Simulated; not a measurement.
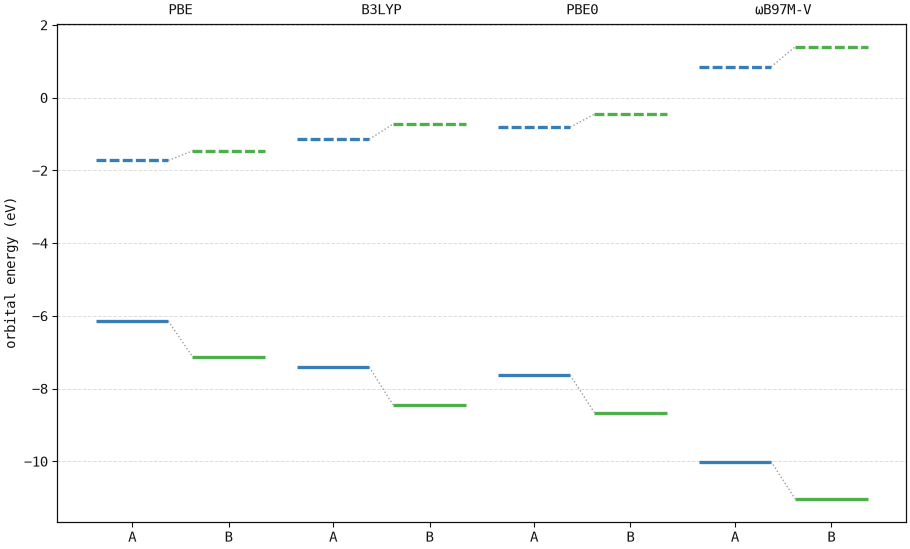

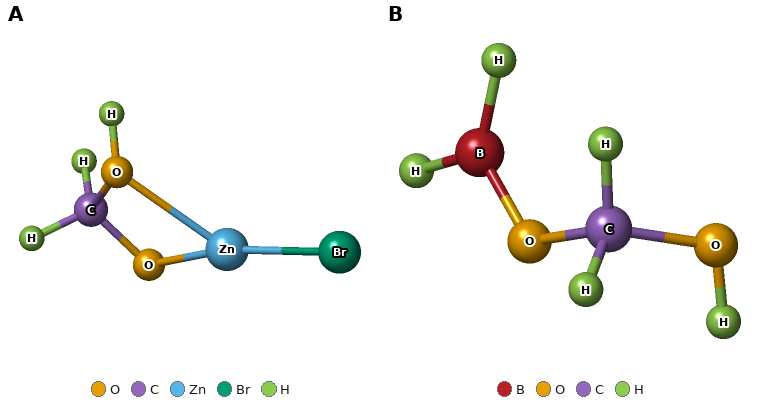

One change: A, CH₃BrO₂Zn (SMILES OC[O][Zn][Br]), becomes B, CH₅BO₂ (SMILES BOCO). ZnBr (bound through Zn) on O is replaced by BH₂. HOMO (solid) and LUMO (dashed) computed in def2-TZVPP at PBE0-D4/def2-TZVP geometries, both minima by their frequencies, gas phase. Empty levels above zero depend strongly on the basis.

### What does the change do to HOMO and LUMO?

PBE: the HOMO falls by 0.98 eV, the LUMO rises by 0.26 eV, and the separation goes from 4.42 to 5.66 eV. B3LYP: the HOMO falls by 1.05 eV, the LUMO rises by 0.42 eV, and the separation goes from 6.27 to 7.74 eV. PBE0: the HOMO falls by 1.03 eV, the LUMO rises by 0.35 eV, and the separation goes from 6.82 to 8.20 eV. ωB97M-V: the HOMO falls by 1.03 eV, the LUMO rises by 0.55 eV, and the separation goes from 10.85 to 12.44 eV.

### Do the functionals agree on the effect?

They agree on the direction for both levels; the HOMO shift lies between −1.05 and −0.98 eV and the LUMO shift between 0.26 and 0.55 eV, while the separations themselves differ by up to 6.8 eV between functionals.

Caveats: one conformer of each flexible molecule.
